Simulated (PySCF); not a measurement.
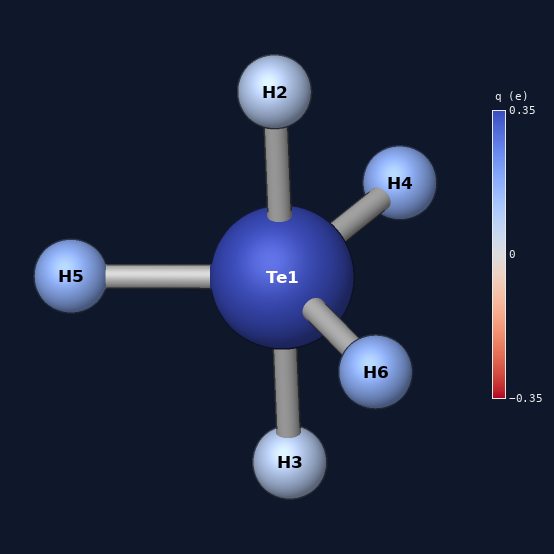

Atoms are coloured by their Mulliken charges. Charge +1, singlet. The computed structure is the end point of a PBE0/def2-TZVP with core potentials optimisation. Method: RKS-based PBE0, Te def2-TZVP with ECP28, H def2-TZVP; scalar-relativistic core potentials; density fitting (PySCF 2.14.0).

List the Mulliken charges.

```json
{"atom": "Te1", "value (e)": "0.35"}
{"atom": "H2", "value (e)": "0.08"}
{"atom": "H3", "value (e)": "0.08"}
{"atom": "H4", "value (e)": "0.16"}
{"atom": "H5", "value (e)": "0.16"}
{"atom": "H6", "value (e)": "0.16"}
```

Mulliken values depend strongly on the basis set and can even reverse the polarity of a bond.

The PySCF run behind this (6 atoms in its input) took 11 s (wall time) on 4 threads (processor not recorded).
